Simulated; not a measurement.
# MgSe (001) on Rh(100): work function and capacitance, part 3 of 5

How does MgSe (001) on Rh(100) act as a gate dielectric or work-function layer?

Plane-wave DFT, PBE-D3(BJ), built-in PAW.

So far, work function, upper face (eV): step 2 (the bare metal) 5.08; step 3 (10 atoms, units 1) 3.81.

**6. Film on the metal, relaxed, 12 atoms, units 2**

System of this step: 2 units of MgSe (001) on Rh(100). The cell holds 12 atoms: 8 Rh, 2 Mg and 2 Se. Its edges and angles: a = 3.861 Å, b = 3.861 Å, c = 29.109 Å, α = 90.0°, β = 90.0°, γ = 90.0°. Regions: metal, 8 atoms (8 Rh); film, 4 atoms (2 Mg and 2 Se). Vacuum lies along c.

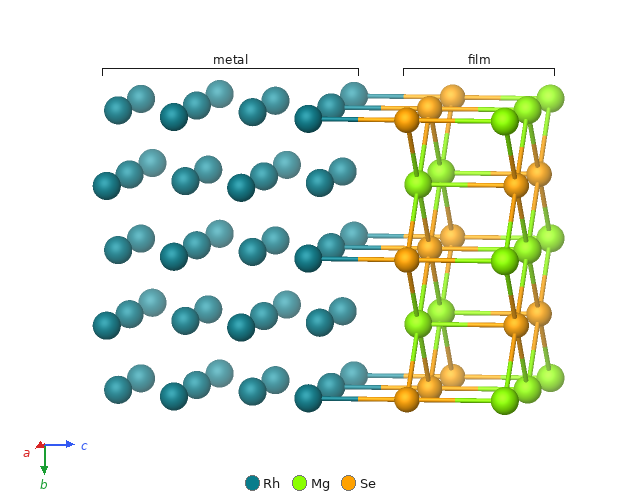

The cell of this step (rhodium blue, magnesium green, selenium orange). 2×2×1 cells are drawn. Some periodic images of atoms are drawn too.

The next thickness, treated alike, to see whether the work function has settled and what the added layers screen.

File input.yaml:

```yaml
crystal:
  lattice:
    - [3.86080303, 0.0, 0.0]
    - [0.0, 3.86080303, 0.0]
    - [0.0, 0.0, 29.109071636]
  atoms:
    - { symbol: Rh, position: [0.0, 0.5, 0.3091819661] }
    - { symbol: Rh, position: [0.5, 0.0, 0.3091819661] }
    - { symbol: Rh, position: [0.0, 0.0, 0.3736300496] }
    - { symbol: Rh, position: [0.5, 0.5, 0.3736300496] }
    - { symbol: Rh, position: [0.0, 0.5, 0.4380781331] }
    - { symbol: Rh, position: [0.5, 0.0, 0.4380781331] }
    - { symbol: Rh, position: [0.0, 0.0, 0.5025262165] }
    - { symbol: Rh, position: [0.5, 0.5, 0.5025262165] }
    - { symbol: Mg, position: [0.5, 0.5, 0.5970328375] }
    - { symbol: Se, position: [0.0, 0.0, 0.5970328375] }
    - { symbol: Mg, position: [0.0, 0.0, 0.6908180339] }
    - { symbol: Se, position: [0.5, 0.5, 0.6908180339] }
kpoints:
  mp_grid: { grid: [10, 10, 1] }
hamiltonian:
  xc: pbe
  dispersion: d3bj
scf:
  occupations: { method: fermi_dirac, width: 0.1 }
  convergence: { dr2_threshold: 1.0e-09 }
efield:
  axis: 3
  dipole_correction: true
  ramp_position: 0.97
  ramp_width: 0.06
relax:
  f_tol: 0.01
  max_steps: 90
  constraints: [{ sites: [0, 1, 2, 3] }]
output:
  dos: { projected: true, e_range: [-8, 6] }
  bader: true
  write_potential: true
  write_density: true
  volumetric_format: npy
  elf: true
```

Launch:

```console
> dft run input.yaml --threads 4 --pin off --max-ram 12288MiB --backend cpu --events-out ev --progress --plain --runs-dir out
```

Numbers of over 12 decimals in the logs are rounded to 6 here.

Log:

```text
[...]
Crystal: 12 atoms, lattice volume = 433.894 Å³
Basis set: ecut = 420 eV, 8545 PW (Γ), exchange–correlation on 54×54×400 points (8 copies of the dense FFT grid, shifted against one another)
Bands: 113, of which v1, the nominal top of the filled ones, is band 94 counted from 1 (93 counted from 0)
Symmetry: 8 space group operations
[...]
k-points: 21 of 100
[...]
SCF iter   1: F=—  HF=-66014.982868 eV  |F-HF|=—  |Δ(HF+E_count)|=         —  Δρ=8.81e-3  dr2=5.31e0  ethr=1.77e-3  p=0.166 e·Å  D=6.91e-2 V/Å  ΔV_dip=-2.01 eV  dr2_dipole=2.17e0  V_vac-E_F(+/−)=2.82/4.83 eV  ⟨swp⟩=8.0  Hψ=9636  notcnv=0  defer=27
[...]
SCF iter  11: F=-66014.891749 eV  HF=-66014.891749 eV  |F-HF|=3.12e-8  |Δ(HF+E_count)|=   7.58e-8  Δρ=4.28e-7  dr2=7.42e-10  ethr=1.00e-12  p=0.127 e·Å  D=5.29e-2 V/Å  ΔV_dip=-1.54 eV  dr2_dipole=6.40e-12  V_vac-E_F(+/−)=3.53/5.07 eV  ⟨swp⟩=12.5  Hψ=16646  notcnv=0
SCF 1 converged in 11 iterations: F = -66014.891749 eV  dr2 = 7.42e-10
[...]
relax step   1: F+E_penalty+E_count = -66014.89174879 eV  Δ(F+E_penalty+E_count) = +0.000e0 eV  max|allowed force component| = 8.554e-1 eV/Å  Δτ_max = 0.0000 Å  (11 SCF iters, accepted)
[...]
SCF iter  12: F=-66015.129821 eV  HF=-66015.129821 eV  |F-HF|=3.93e-9  |Δ(HF+E_count)|=   1.35e-8  Δρ=2.31e-7  dr2=3.71e-10  ethr=1.00e-12  p=0.097 e·Å  D=4.07e-2 V/Å  ΔV_dip=-1.18 eV  dr2_dipole=3.20e-11  V_vac-E_F(+/−)=3.90/5.08 eV  ⟨swp⟩=13.2  Hψ=14607  notcnv=0
SCF 2 converged in 12 iterations: F = -66015.129821 eV  dr2 = 3.71e-10
relax step   2: F+E_penalty+E_count = -66015.12982098 eV  Δ(F+E_penalty+E_count) = -2.381e-1 eV  max|allowed force component| = 2.259e-1 eV/Å  Δτ_max = 0.1945 Å  (12 SCF iters, accepted)
SCF iter   1: F=—  HF=-66015.175964 eV  |F-HF|=—  |Δ(HF+E_count)|=         —  Δρ=5.77e-3  dr2=1.47e-1  ethr=2.62e-3  p=0.098 e·Å  D=4.07e-2 V/Å  ΔV_dip=-1.18 eV  dr2_dipole=1.70e-2  V_vac-E_F(+/−)=3.90/5.08 eV  ⟨swp⟩=5.5  Hψ=6206  notcnv=0  defer=42
[...]
SCF iter  11: F=-66015.170376 eV  HF=-66015.170376 eV  |F-HF|=5.21e-9  |Δ(HF+E_count)|=   1.77e-8  Δρ=2.96e-7  dr2=4.79e-10  ethr=1.00e-12  p=0.097 e·Å  D=4.03e-2 V/Å  ΔV_dip=-1.17 eV  dr2_dipole=4.77e-13  V_vac-E_F(+/−)=3.90/5.07 eV  ⟨swp⟩=12.9  Hψ=14873  notcnv=0
SCF 3 converged in 11 iterations: F = -66015.170376 eV  dr2 = 4.79e-10
relax step   3: F+E_penalty+E_count = -66015.17037622 eV  Δ(F+E_penalty+E_count) = -4.056e-2 eV  max|allowed force component| = 8.905e-2 eV/Å  Δτ_max = 0.1946 Å  (11 SCF iters, accepted)
[...]
relax step   4: F+E_penalty+E_count = -66015.17223454 eV  Δ(F+E_penalty+E_count) = -1.858e-3 eV  max|allowed force component| = 1.843e-2 eV/Å  Δτ_max = 0.0191 Å  (9 SCF iters, accepted)
SCF iter   1: F=—  HF=-66015.173784 eV  |F-HF|=—  |Δ(HF+E_count)|=         —  Δρ=1.22e-4  dr2=6.49e-4  ethr=1.73e-6  p=0.094 e·Å  D=3.92e-2 V/Å  ΔV_dip=-1.14 eV  dr2_dipole=1.85e-4  V_vac-E_F(+/−)=3.93/5.07 eV  ⟨swp⟩=2.0  Hψ=4139  notcnv=0  defer=62
[...]
SCF iter   8: F=-66015.172325 eV  HF=-66015.172325 eV  |F-HF|=5.75e-9  |Δ(HF+E_count)|=   1.11e-8  Δρ=2.21e-7  dr2=4.83e-10  ethr=1.00e-12  p=0.094 e·Å  D=3.91e-2 V/Å  ΔV_dip=-1.14 eV  dr2_dipole=2.98e-11  V_vac-E_F(+/−)=3.94/5.07 eV  ⟨swp⟩=11.0  Hψ=14385  notcnv=0
SCF 5 converged in 8 iterations: F = -66015.172325 eV  dr2 = 4.83e-10
relax step   5: F+E_penalty+E_count = -66015.17232543 eV  Δ(F+E_penalty+E_count) = -9.089e-5 eV  max|allowed force component| = 4.794e-3 eV/Å  Δτ_max = 0.0055 Å  (8 SCF iters, accepted)
[...]
SCF converged after 8 iterations
Free energy (F): -66015.172325 eV
[...]
Internal energy: -66014.688061 eV  (E = F + TS)
E sigma→0 (E₀):  -66014.930193 eV
Entropy (-TS):   -0.484264 eV (-40.355 meV/atom)
Fermi energy:    4.806650 eV
Dipole field:    D = 0.039048 V/Å  (p = 0.093631 e·Å, saw-weighted, corrected)
Work function:   Φ+ = 3.9375 eV   Φ− = 5.0742 eV
[...]
--- Forces (eV/Å), atoms counted from 1 ---
  atom   1  Rh     0.00000000     0.00000000     0.48891842
  atom   2  Rh     0.00000000     0.00000000     0.48891842
  atom   3  Rh    -0.00000000     0.00000000    -0.53130729
  atom   4  Rh     0.00000000     0.00000000    -0.44635202
  atom   5  Rh     0.00000000     0.00000000    -0.00151128
  atom   6  Rh    -0.00000000     0.00000000    -0.00151128
  atom   7  Rh     0.00000000     0.00000000    -0.00173229
  atom   8  Rh    -0.00000000     0.00000000     0.00479370
  atom   9  Mg     0.00000000     0.00000000    -0.00058490
  atom  10  Se    -0.00000000     0.00000000     0.00020702
  atom  11  Mg    -0.00000000     0.00000000     0.00006585
  atom  12  Se     0.00000000     0.00000000     0.00008664
  max |Σ_I F_I| component: 9.01e-6 eV/Å
--- Band table (eV; the first three rows and the last of 21) ---
  k-point 0: bands = [... 90 lower, 4.9505, 4.9505, 5.0797, 5.1817, 5.3972, 5.5080, 5.5080, 5.5767, ... 15 higher]
  k-point 1: bands = [... 90 lower, 4.8655, 4.8773, 5.0306, 5.0906, 5.2973, 5.3320, 5.4513, 5.4914, ... 15 higher]
  k-point 2: bands = [... 90 lower, 4.6065, 4.6088, 4.6875, 4.9103, 4.9928, 5.0948, 5.1293, 5.4161, ... 15 higher]
  k-point 20: bands = [... 90 lower, 4.5087, 4.5174, 4.6264, 4.7017, 5.2423, 5.2423, 5.2659, 5.3559, ... 15 higher]
--- Relaxed structure (5 steps of the walk, 5 accepted, 0 SCFs on fresh bases) ---
  F+E_penalty+E_count = -66015.17232543 eV   max|allowed force component| = 4.794e-3 eV/Å
  atoms:
    - { symbol: Rh, position: [0.0, 0.5, 0.3091819661] }
    - { symbol: Rh, position: [0.5, 0.0, 0.3091819661] }
    - { symbol: Rh, position: [0.0, 0.0, 0.3736300496] }
    - { symbol: Rh, position: [0.5, 0.5, 0.3736300496] }
    - { symbol: Rh, position: [0, 0.5, 0.438442] }
    - { symbol: Rh, position: [0.5, 0.0, 0.438442] }
    - { symbol: Rh, position: [0, 0.0, 0.502747] }
    - { symbol: Rh, position: [0.5, 0.5, 0.499211] }
    - { symbol: Mg, position: [0.5, 0.5, 0.592238] }
    - { symbol: Se, position: [0, 0.0, 0.587296] }
    - { symbol: Mg, position: [0, 0.0, 0.677474] }
    - { symbol: Se, position: [0.5, 0.5, 0.686356] }
--- Bader charges: 12 sites ---
  site symbol  charge [e]  shift [e]
     0     Rh     -0.0426     0.0001
     1     Rh     -0.0426     0.0001
     2     Rh      0.0422     0.0001
     3     Rh      0.0347     0.0001
     4     Rh      0.0214     0.0001
     5     Rh      0.0213     0.0001
     6     Rh     -0.0092     0.0009
     7     Rh     -0.2583     0.0001
     8     Mg      1.6011     0.0004
     9     Se     -1.3775     0.0005
    10     Mg      1.6192     0.0004
    11     Se     -1.6098     0.0003
  estimated error of the sums over rays = 5.5e-4 e
```

Elapsed: 3.1 min, on 4 threads of Arm Neoverse V1, shared host; peak memory 1.9 GiB.

Relaxation path:

| step | energy less that of the first step (eV) | largest force component (eV/Å) |
| --- | --- | --- |
| 1 | 0.0000 | 0.8554 |
| 2 | -0.2381 | 0.2259 |
| 3 | -0.2786 | 0.0890 |
| 4 | -0.2805 | 0.0184 |
| 5 | -0.2806 | 0.0048 |

The run keeps the 8 symmetry operations that it works with, so distortions that break them were not tested.

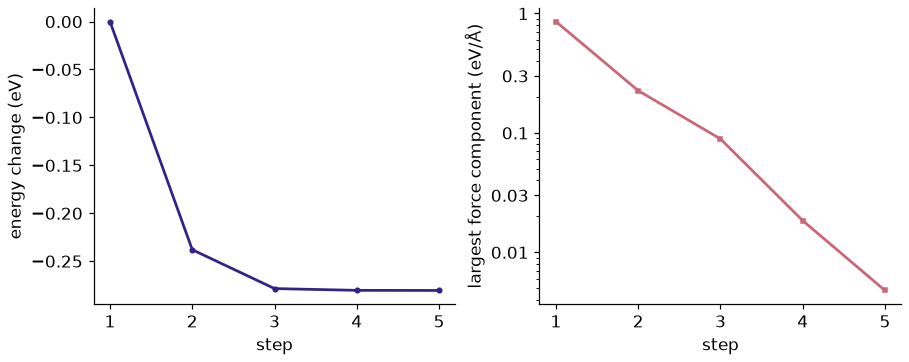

Energy and largest force along the relaxation.

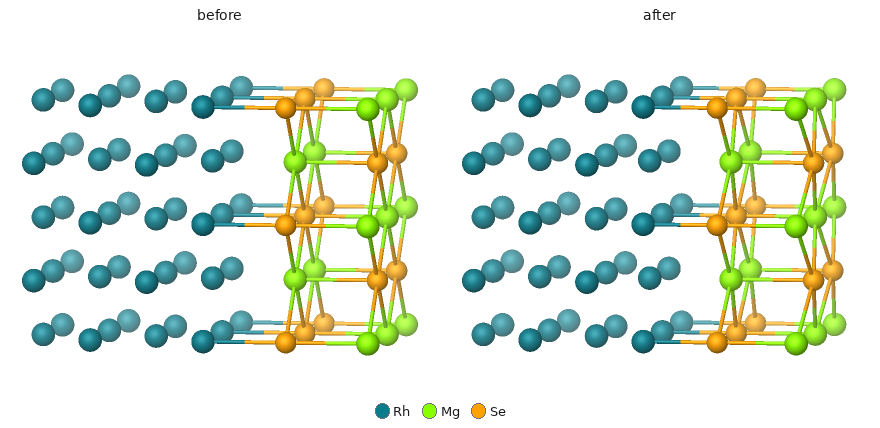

Before and after, at one scale.

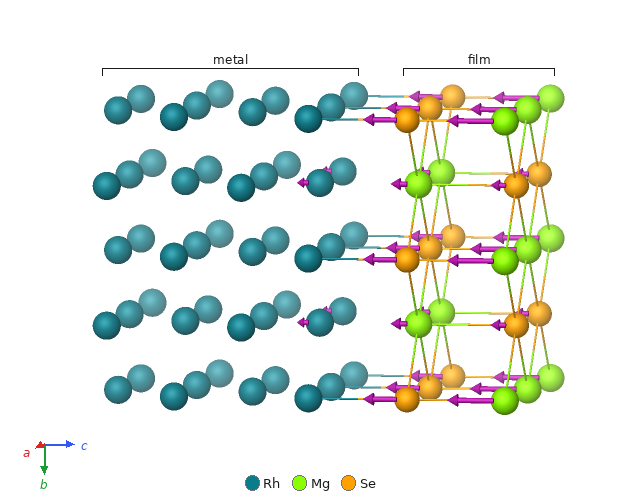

Displacements in the relaxation, exaggerated; the longest in the cell stands for 0.39 Å. 2×2×1 cells are drawn. Some periodic images of atoms are drawn too.

The atoms that moved most (Å):

```
atom     dx     dy      dz  length
Mg11  0.000  0.000  -0.388   0.388
Se10  0.000  0.000  -0.283   0.283
 Mg9  0.000  0.000  -0.140   0.140
Se12  0.000  0.000  -0.130   0.130
 Rh8  0.000  0.000  -0.096   0.096
 Rh5  0.000  0.000   0.011   0.011
 Rh6  0.000  0.000   0.011   0.011
 Rh7  0.000  0.000   0.006   0.006
```

Final coordinates:

```cif
data_structure
_symmetry_space_group_name_H-M 'P 1'
_symmetry_Int_Tables_number 1
_cell_length_a 3.8608
_cell_length_b 3.8608
_cell_length_c 29.1091
_cell_angle_alpha 90.000
_cell_angle_beta 90.000
_cell_angle_gamma 90.000
_cell_volume 433.89
loop_
_atom_site_label
_atom_site_type_symbol
_atom_site_fract_x
_atom_site_fract_y
_atom_site_fract_z
_atom_site_occupancy
Rh1 Rh 0.00000 0.50000 0.30918 1
Rh2 Rh 0.50000 0.00000 0.30918 1
Rh3 Rh 0.00000 0.00000 0.37363 1
Rh4 Rh 0.50000 0.50000 0.37363 1
Rh5 Rh 0.00000 0.50000 0.43844 1
Rh6 Rh 0.50000 0.00000 0.43844 1
Rh7 Rh 0.00000 0.00000 0.50275 1
Rh8 Rh 0.50000 0.50000 0.49921 1
Mg9 Mg 0.50000 0.50000 0.59224 1
Se10 Se 0.00000 0.00000 0.58730 1
Mg11 Mg 0.00000 0.00000 0.67747 1
Se12 Se 0.50000 0.50000 0.68636 1
```

Numbers from this step:

```yaml
energy_at_zero_smearing: -66014.9302 eV
work_function_upper_face: 3.938 eV
work_function_lower_face: 5.074 eV
dipole_along_the_normal: 0.09363 e·Å
step_between_the_vacuum_levels: -1.137 eV
```

The density of states has structure finer than the step of the table below, so its rows give means over 0.5 eV, whole bins alone (the curve runs from -8 to 2 eV). Peaks (eV: height): -4.28: 31.9, -2.70: 25.7, -2.60: 37.6, -2.49: 26.0, -2.42: 27.0, -2.11: 21.5, -0.84: 22.7.

Density of states against energy, zero at the Fermi level; means over each step:

```
energy (eV)  density of states (states/eV a cell)
       -7.5                                     0
       -7.0                                 0.419
       -6.5                                 0.633
       -6.0                                  1.25
       -5.5                                  10.1
       -5.0                                  13.9
       -4.5                                  15.9
       -4.0                                  12.8
       -3.5                                  13.1
       -3.0                                  13.2
       -2.5                                  20.6
       -2.0                                  14.5
       -1.5                                  15.5
       -1.0                                  15.1
       -0.5                                  13.6
        0.0                                  15.0
        0.5                                  14.0
        1.0                                  4.65
        1.5                                  3.50
```

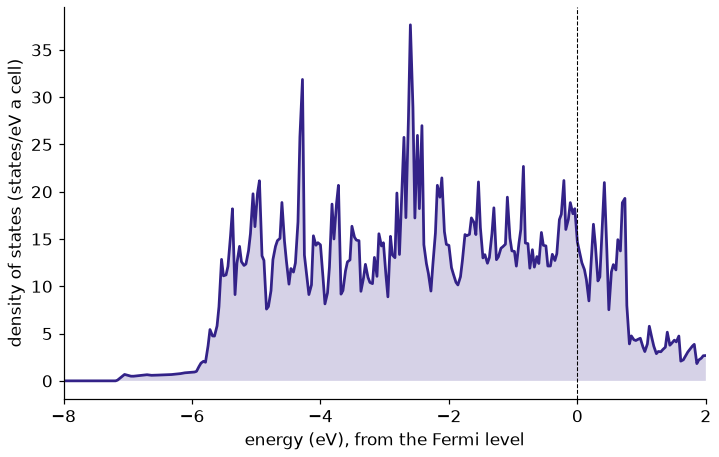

Density of states, plotted against energy.

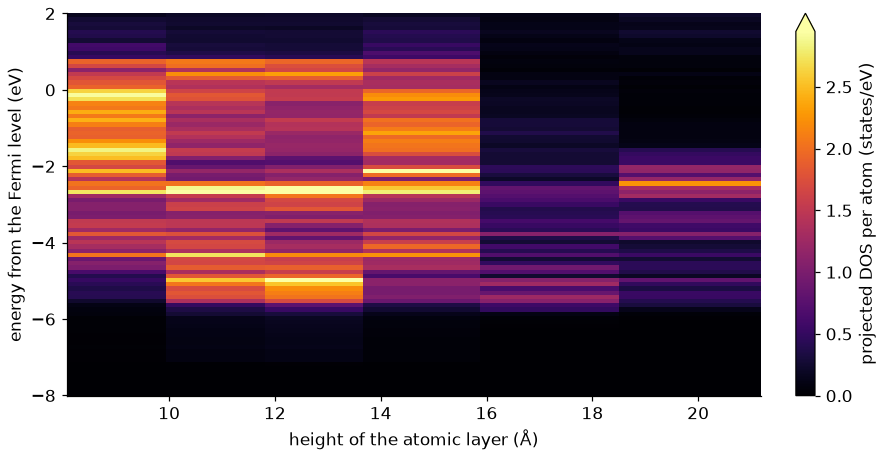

Projected DOS per atom over height of the atomic layer and energy from the Fermi level. Layers: Rh2 Rh2 Rh2 Rh2 MgSe MgSe from below.

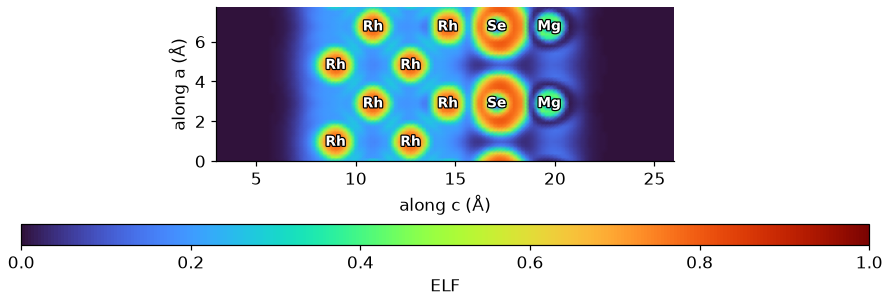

ELF in the ca plane at fractional y = 0.000, with atoms of Rh and Se and Mg within 0.2 Å of it. It is the smooth field of the valence electrons, not physical close to the nuclei. The map starts off the cell's origin, so that atoms lie inside it. The far vacuum is left out of the map.

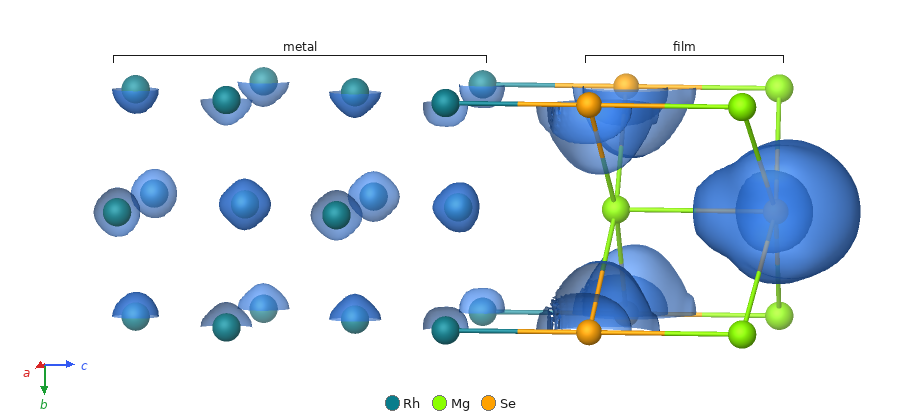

Surface of ELF = 0.75.

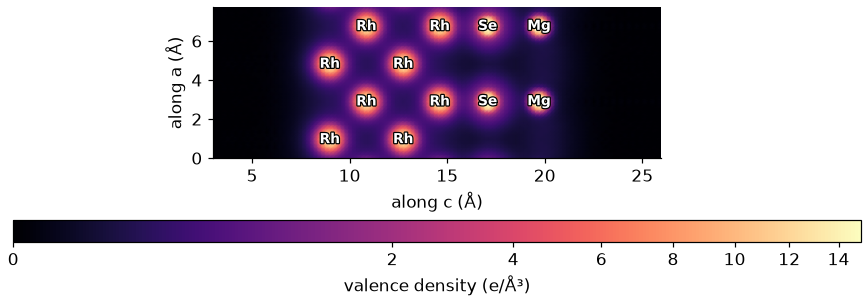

Valence density in the ca plane at fractional y = 0.000, with atoms of Rh and Se and Mg within 0.2 Å of it. It is the smooth field of the valence electrons, not physical close to the nuclei. The map starts off the cell's origin, so that atoms lie inside it. The colour scale is stretched toward low values. The far vacuum is left out of the map.

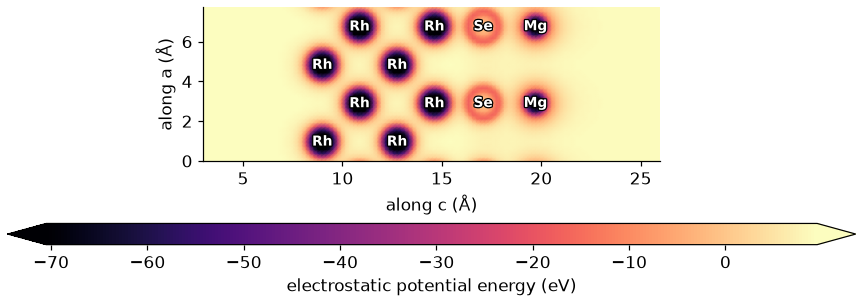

Electrostatic potential energy in the ca plane at fractional y = 0.000, with atoms of Rh and Se and Mg within 0.2 Å of it. With pseudopotentials it is smooth inside the atoms' cores, unlike the true potential. The map starts off the cell's origin, so that atoms lie inside it. The far vacuum is left out of the map.

The relaxation took 5 steps and lowered the energy by 0.28 eV; the largest force on the free atoms ends at 0.0048 eV/Å.

The work function is now 3.94 eV, -1.14 eV from the bare metal.

**7. Atoms held, 12 atoms, units 2, field 0.1 V/Å**

File input.yaml:

```yaml
crystal:
  lattice:
    - [3.86080303, 0.0, 0.0]
    - [0.0, 3.86080303, 0.0]
    - [0.0, 0.0, 29.109071636]
  atoms:
    - { symbol: Rh, position: [0.0, 0.5, 0.3091819661] }
    - { symbol: Rh, position: [0.5, 0.0, 0.3091819661] }
    - { symbol: Rh, position: [0.0, 0.0, 0.3736300496] }
    - { symbol: Rh, position: [0.5, 0.5, 0.3736300496] }
    - { symbol: Rh, position: [0.0, 0.5, 0.4384420217] }
    - { symbol: Rh, position: [0.5, 0.0, 0.4384420217] }
    - { symbol: Rh, position: [0.0, 0.0, 0.5027473486] }
    - { symbol: Rh, position: [0.5, 0.5, 0.4992111578] }
    - { symbol: Mg, position: [0.5, 0.5, 0.5922378254] }
    - { symbol: Se, position: [0.0, 0.0, 0.587296437] }
    - { symbol: Mg, position: [0.0, 0.0, 0.6774737342] }
    - { symbol: Se, position: [0.5, 0.5, 0.6863562344] }
kpoints:
  mp_grid: { grid: [10, 10, 1] }
hamiltonian:
  xc: pbe
  dispersion: d3bj
scf:
  occupations: { method: fermi_dirac, width: 0.1 }
  convergence: { dr2_threshold: 1.0e-10 }
efield:
  axis: 3
  dipole_correction: true
  ramp_position: 0.9577
  ramp_width: 0.0725
  amplitude: 0.1
output:
  write_potential: true
  write_density: true
  volumetric_format: npy
```

Log:

```text
[...]
Crystal: 12 atoms, lattice volume = 433.894 Å³
Basis set: ecut = 420 eV, 8545 PW (Γ)
Bands: 113, of which v1, the nominal top of the filled ones, is band 94 counted from 1 (93 counted from 0)
Symmetry: 8 space group operations
[...]
k-points: 21 of 100
[...]
k-point 0: bands = [... 90 lower, 4.9254, 4.9254, 5.0534, 5.1557, 5.3714, 5.4822, 5.4822, 5.5508, ... 15 higher]
  k-point 1: bands = [... 90 lower, 4.8402, 4.8523, 5.0049, 5.0658, 5.2707, 5.3063, 5.4246, 5.4659, ... 15 higher]
  k-point 2: bands = [... 90 lower, 4.5817, 4.5830, 4.6623, 4.8841, 4.9673, 5.0682, 5.1036, 5.3903, ... 15 higher]
  k-point 20: bands = [... 90 lower, 4.4832, 4.4914, 4.6005, 4.6817, 5.2166, 5.2166, 5.2402, 5.3301, ... 15 higher]
[key lines of the parts left out:]
SCF converged after 15 iterations
Free energy (F): -66015.187396 eV
Fermi energy:    4.780857 eV
Dipole field:    D = 0.085660 V/Å  (p = 0.205400 e·Å, saw-weighted, corrected)
```

Wall time 57 s (4 threads); peak memory 1.9 GiB; 3.7 min of CPU time.

The dipole is 0.205 e·Å.

(Continued in part 4 of 5.)

[Logs are printed without paths, hosts, clocks, repeated set-up lines and the standing remarks that a program may print on its own settings, such as how far it seeks lower states.]

[Hosts, paths, dates, database ids (printed as entryN), source tags and the programs' standing remarks are cut or masked in the printed files.]

[Maps of the electrostatic potential energy from the program leave out the sawtooth potential of an applied field or a dipole correction, so their vacuum need not be flat; planar profiles and work functions include it.]
